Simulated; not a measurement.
```xyz
5
charge 1, multiplicity 1
B    -0.2184    0.8577   -0.0511
C     0.0822   -0.5438   -0.0199
C     1.0271   -1.0333    0.7706
H    -0.4461   -1.2907   -0.6422
H    -0.4448    2.0102   -0.0575
```

Work out the structure from the coordinates.

The species is C2H2B(+). This geometry has Cs symmetry. All atoms lie on one plane. Coordination: 1 B linear; 1 C trigonal planar.

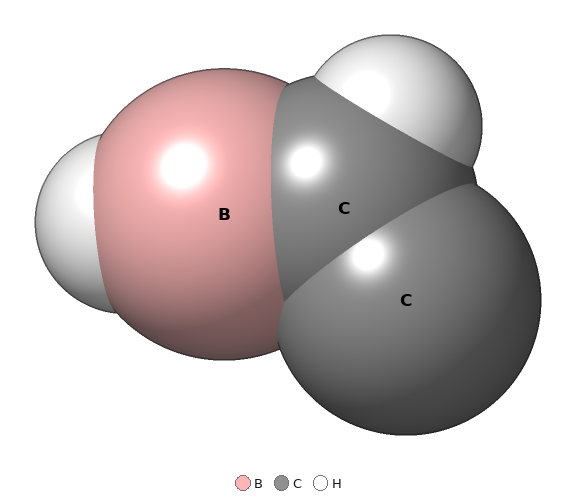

(Drawn from a calculation with the program.)

Timing: the wB97M-V/def2-TZVPP run behind this (5 atoms in its input) needed 2.5 s of wall time on 2 threads of Arm Neoverse V2. The host was shared, so the time is rough. The program was a development build.
